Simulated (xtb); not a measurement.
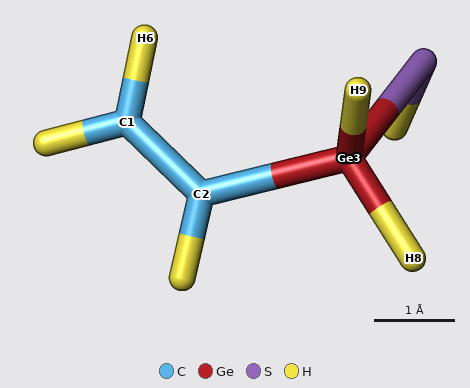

Figure 1. The structure (stick view, seen at a tilt; atoms are numbered from 1 in the order of the input). Sticks mark near contacts. Bond lengths as drawn: C–C 1.32 Å, C–Ge 1.96 Å, C–H 1.08 Å, Ge–H 1.50 to 1.51 Å, Ge–S 2.21 Å and H–S 1.33 Å.

Frequency calculation of C2H6GeS (part 1 of 2)

System: C2H6GeS, SMILES C=[CH][GeH2][SH].
Method: GFN2-xTB (xtb 6.7.1).

The geometry was optimised with GFN2-xTB.

### Input (geom.xyz)
```
10
start
C     -0.91911000     1.48541400    -0.10975000
C     -0.90216100     0.18893900    -0.36920100
Ge     0.31238200    -1.07308800     0.51708300
S      2.42405900    -0.51515900     0.17915400
H     -1.59099400     2.16914500    -0.60664700
H     -0.24985300     1.92281900     0.61586500
H     -1.57827700    -0.22295700    -1.10674100
H      0.06364400    -2.47457900     0.00012200
H      0.15720500    -1.09218300     2.01360700
H      2.28310500    -0.38835100    -1.13346000
```

### File .CHRG
```
0
```

### File .UHF
```
0
```

### File xcontrol
```
$hess
   step=0.02
$end
```

Run on 1 thread of Intel Xeon @ 2.50GHz (Skylake/Cascade Lake), 189 GiB of memory available, shared host.

Launched with:
```bash
xtb geom.xyz -I xcontrol --hess --gfn 2 > out.txt
```

### The program's output
```
* xtb version 6.7.1
   ID    Z sym.   atoms
    1    6 C      1, 2
    2   32 Ge     3
    3   16 S      4
    4    1 H      5-10

           -------------------------------------------------
          |                Calculation Setup                |
           -------------------------------------------------

          program call               : xtb geom.xyz -I xcontrol --hess --gfn 2
          coordinate file            : geom.xyz
          omp threads                :                     1

           -------------------------------------------------
          |                 G F N 2 - x T B                 |
           -------------------------------------------------

      * Hamiltonian:
        H0-scaling (s, p, d)           1.850000    2.230000    2.230000
        zeta-weighting                 0.500000
      * Dispersion:
        s8                             2.700000
        a1                             0.520000
        a2                             5.000000
        s9                             5.000000
      * Repulsion:
        kExp                           1.500000    1.000000
        rExp                           1.000000
      * Coulomb:
        alpha                          2.000000
        third order                    shell-resolved
        anisotropic                    true
        a3                             3.000000
        a5                             4.000000
        cn-shift                       1.200000
        cn-exp                         4.000000
        max-rad                        5.000000

          ...................................................
          :                      SETUP                      :
          :.................................................:
          :  # basis functions                  34          :
          :  # atomic orbitals                  32          :
          :  # shells                           16          :
          :  # electrons                        24          :
          :  max. iterations                   250          :
          :  Hamiltonian                  GFN2-xTB          :
          :  restarted?                      false          :
          :  GBSA solvation                  false          :
          :  PC potential                    false          :
          :  electronic temp.          300.0000000     K    :
          :  accuracy                    1.0000000          :
          :  -> integral cutoff          0.2500000E+02      :
          :  -> integral neglect         0.1000000E-07      :
          :  -> SCF convergence          0.1000000E-05 Eh   :
          :  -> wf. convergence          0.1000000E-03 e    :
          :  Broyden damping             0.4000000          :
          :  net charge                          0          :
          :  unpaired electrons                  0          :
          ...................................................

 iter      E             dE          RMSdq      gap      omega  full diag
   1    -12.4942376 -0.124942E+02  0.603E+00    4.45       0.0  T
   2    -12.4696169  0.246207E-01  0.826E+00    3.54       1.0  T
   3    -12.6174070 -0.147790E+00  0.389E+00    3.67       1.0  T
   4    -12.6176866 -0.279640E-03  0.230E+00    3.77       1.0  T
   5    -12.6269172 -0.923059E-02  0.278E-01    3.75       1.0  T
   6    -12.6267370  0.180252E-03  0.288E-01    3.75       1.0  T
   7    -12.6269692 -0.232196E-03  0.413E-02    3.75       1.0  T
   8    -12.6269697 -0.513132E-06  0.308E-02    3.75       1.0  T
   9    -12.6269718 -0.206935E-05  0.201E-02    3.75       1.6  T
  10    -12.6269720 -0.259783E-06  0.554E-03    3.75       5.7  T
  11    -12.6269720 -0.337919E-07  0.142E-03    3.75      22.3  T
  12    -12.6269720 -0.972896E-09  0.328E-04    3.75      96.4  T
  13    -12.6269720 -0.730065E-10  0.585E-05    3.75     540.9  T

   *** convergence criteria satisfied after 13 iterations ***

         #    Occupation            Energy/Eh            Energy/eV
      -------------------------------------------------------------
         1        2.0000           -0.7080190             -19.2662
       ...           ...                  ...                  ...
         6        2.0000           -0.4942934             -13.4504
         7        2.0000           -0.4762454             -12.9593
         8        2.0000           -0.4506874             -12.2638
         9        2.0000           -0.4443245             -12.0907
        10        2.0000           -0.4266490             -11.6097
        11        2.0000           -0.4211953             -11.4613
        12        2.0000           -0.3832781             -10.4295 (HOMO)
        13                         -0.2454127              -6.6780 (LUMO)
        14                         -0.1852443              -5.0408
        15                         -0.1249806              -3.4009
        16                         -0.1176539              -3.2015
        17                         -0.0995645              -2.7093
       ...                                ...                  ...
        32                          1.1786295              32.0721
      -------------------------------------------------------------
                  HL-Gap            0.1378654 Eh            3.7515 eV
             Fermi-level           -0.3143454 Eh           -8.5538 eV

 SCC (total)                   0 d,  0 h,  0 min,  0.018 sec
 SCC setup                      ...        0 min,  0.000 sec (  1.155%)
 Dispersion                     ...        0 min,  0.000 sec (  0.706%)
 classical contributions        ...        0 min,  0.000 sec (  0.235%)
 integral evaluation            ...        0 min,  0.003 sec ( 16.157%)
 iterations                     ...        0 min,  0.009 sec ( 51.423%)
 molecular gradient             ...        0 min,  0.005 sec ( 28.974%)
 printout                       ...        0 min,  0.000 sec (  1.153%)

         :::::::::::::::::::::::::::::::::::::::::::::::::::::
         ::                     SUMMARY                     ::
         :::::::::::::::::::::::::::::::::::::::::::::::::::::
         :: total energy             -12.487667823504 Eh    ::
         :: gradient norm              0.000199560468 Eh/a0 ::
         :: HOMO-LUMO gap              3.751509067795 eV    ::
         ::.................................................::
         :: SCC energy               -12.626962786986 Eh    ::
         :: -> isotropic ES            0.002148628512 Eh    ::
         :: -> anisotropic ES          0.001096676268 Eh    ::
         :: -> anisotropic XC          0.008624187288 Eh    ::
         :: -> dispersion             -0.006217179294 Eh    ::
         :: repulsion energy           0.139294963481 Eh    ::
         :: add. restraining           0.000000000000 Eh    ::
         :: total charge              -0.000000000000 e     ::
         :::::::::::::::::::::::::::::::::::::::::::::::::::::

           -------------------------------------------------
          |                Numerical Hessian                |
           -------------------------------------------------
step length          :   0.02000
SCC accuracy         :   0.30000
Hessian scale factor :   1.00000
frozen atoms in %    :   0.00000    0
RMS gradient         :   0.00020
estimated CPU  time      0.01 min

writing file <hessian>.

 projected vibrational frequencies (cm⁻¹)
eigval :       -0.00    -0.00    -0.00    -0.00     0.00     0.00
eigval :      -52.38   113.52   140.36   252.84   388.07   404.78
eigval :      470.80   540.48   601.20   658.76   742.47   818.41
eigval :      916.45   990.46  1020.10  1242.14  1399.39  1652.94
eigval :     1883.25  1981.46  2429.55  3031.45  3065.62  3087.56
           -------------------------------------------------
          |                Property Printout                |
           -------------------------------------------------

    * Orbital Energies and Occupations

         #    Occupation            Energy/Eh            Energy/eV
      -------------------------------------------------------------
         1        2.0000           -0.7080191             -19.2662
         2        2.0000           -0.6437738             -17.5180
         3        2.0000           -0.6180724             -16.8186
         4        2.0000           -0.5559065             -15.1270
         5        2.0000           -0.5130500             -13.9608
         6        2.0000           -0.4942934             -13.4504
         7        2.0000           -0.4762454             -12.9593
         8        2.0000           -0.4506873             -12.2638
         9        2.0000           -0.4443244             -12.0907
        10        2.0000           -0.4266490             -11.6097
        11        2.0000           -0.4211953             -11.4613
        12        2.0000           -0.3832781             -10.4295 (HOMO)
        13                         -0.2454126              -6.6780 (LUMO)
        14                         -0.1852443              -5.0408
        15                         -0.1249805              -3.4009
        16                         -0.1176536              -3.2015
        17                         -0.0995642              -2.7093
        18                         -0.0720755              -1.9613
        19                         -0.0051028              -0.1389
        20                          0.0036219               0.0986
        21                          0.0191606               0.5214
        22                          0.0751823               2.0458
        23                          0.1153961               3.1401
       ...                                ...                  ...
        32                          1.1786299              32.0722
      -------------------------------------------------------------
                  HL-Gap            0.1378655 Eh            3.7515 eV
             Fermi-level           -0.3143454 Eh           -8.5538 eV

     #   Z          covCN         q      C6AA      α(0)
     1   6 C        2.854    -0.067    29.655     8.925
     2   6 C        2.794    -0.075    29.859     8.951
     3  32 Ge       3.671     0.173   168.432    23.309
     4  16 S        1.812    -0.303   154.177    20.899
     5   1 H        0.926     0.045     2.383     2.414
     6   1 H        0.926     0.054     2.269     2.356
     7   1 H        0.925     0.043     2.404     2.425
     8   1 H        0.935    -0.022     3.468     2.912
     9   1 H        0.937    -0.017     3.367     2.869
    10   1 H        0.923     0.169     1.273     1.764

 Mol. C6AA /au·bohr⁶  :       2084.780532
 Mol. C8AA /au·bohr⁸  :      91466.541716
 Mol. α(0) /au        :         76.824191

Wiberg/Mayer (AO) data.
largest (>0.10) Wiberg bond orders for each atom
```
